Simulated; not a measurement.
# Resistance against thickness: Cu(111) / Ru(0001) / Cu(111)

Runs of a Cu(111) / Ru(0001) / Cu(111), by PBE; each point is a run of its own. All parts share one lattice in the plane, so those that would have another are stretched or squeezed there. The atoms stand where they were built, without relaxation.

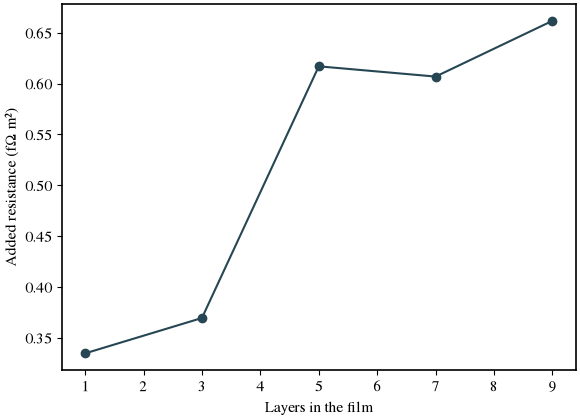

It goes from 0.33 fΩ m² at 1 to 0.66 at 9, most of it within the first steps. This is what the junction has beyond the resistance of the perfect lead, a small difference of large numbers; by the program's own error estimates single points can be off by 0.1 fΩ m².

```
Layers in the film  Added resistance (fΩ m²)
                 1                     0.335
                 3                     0.369
                 5                     0.617
                 7                     0.607
                 9                     0.662
```

Unless a measurement is named, the values are calculated.

Measured cost of this study's runs, whether or not they are used above (SCF and transmission, PBE, cutoff 420 eV), all on 4 threads of Arm Neoverse V1, shared host:

| formula | atoms | k-mesh | wall time |
| --- | --- | --- | --- |
| Cu8Ru | 9 | 17×17×2 | 75 s |
| Cu8Ru3 | 11 | 17×17×2 | 77 s |
| Cu8Ru5 | 13 | 17×17×1 | 72 s |
| Cu8Ru7 | 15 | 17×17×1 | 93 s |
| Cu8Ru9 | 17 | 17×17×1 | 2 min |
